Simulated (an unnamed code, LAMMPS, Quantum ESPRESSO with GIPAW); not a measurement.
# From 31P NMR to local structure in P2Si6Ca3Na6O23

The model is a phosphosilicate glass of 40 atoms, P2Si6Ca3Na6O23, relaxed by DFT. Its 31P parameters were calculated by GIPAW (PBE, shifts against 85 % H3PO4).

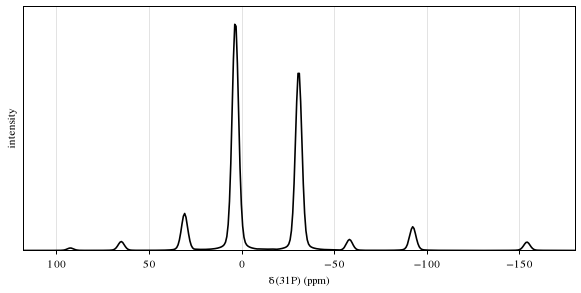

Simulated spectrum: 31P MAS at 10 kHz, 9.4 T (162.2 MHz), lines broadened by 4 ppm; rigid lattice, with dipolar and J couplings left out. Well-separated maxima, weaker and overlapping ones left out (ppm: height): 30.7: 0.16, 3.7: 1.00, -30.5: 0.78, -92.5: 0.10. Spinning sidebands lie 62 ppm apart.

```csv
line,δ_iso (ppm),span on the shift scale (ppm)
1,3.4,78.3
2,-30.9,141.1
```

Q: Sort the P atoms by their surroundings.

In the model: Q1: line 1; Q3: line 2. The classes stand apart in shift.

```csv
atom,surroundings,further,mean bond (Å),bridge angle (°),δ_iso (ppm)
P1,Q1,next 1 Si,1.562,118,3.4
P2,Q3,next 3 Si,1.552,144,-30.9
```

The mean 31P shift falls with the number of bridging anions, by 17 ppm per bridge from Q1 to Q3, the order on which Qn assignments rest, though with so few atoms angles weigh in as well. The shares of structural units belong to this one small cell, cooled at 50 K/ps, and are not those of a real glass. The response used a single k-point, (¼, ¼, ¼). In tests on three oxide cells of about 25 atoms that left errors of 1 to 3.5 ppm on Si and Al, under 1 ppm on B, Li and H and 5 to 12 ppm on O (r.m.s., against a shifted 2×2×2 mesh); other nuclei were not tested. Spans missed by up to 10 ppm on Si and Al and by tens of ppm on O, so none are given for anions. The reference line of 31P has a scatter of 0.93 ppm.

Measured cost of this study's runs, whether or not they are used above (PBE, Na6Ca3Si6P2O23, 40 atoms, k-mesh 1×1×1, cutoff 70 Ry), all on 4 MPI ranks of Arm Neoverse V1, shared host:

| program | run | wall time |
| --- | --- | --- |
| Quantum ESPRESSO's pw.x | SCF | 5.8 min |
| Quantum ESPRESSO's gipaw.x | NMR shieldings | 52 min |

Each time is that of one step. Some steps read the files of earlier runs, which need not all be listed here.

[Logs are printed without paths, hosts, clocks, repeated set-up lines and the standing remarks that a program may print on its own settings, such as how far it seeks lower states.]

[Hosts, paths, dates, database ids (printed as entryN), source tags and the programs' standing remarks are cut or masked in the printed files.]

[Where a shifted k mesh is named, it is that of the shielding runs; field gradients and relaxations by the unnamed code can have run on the unshifted mesh.]

[This study's Quantum ESPRESSO runs used a patched development version (8.0dev).]
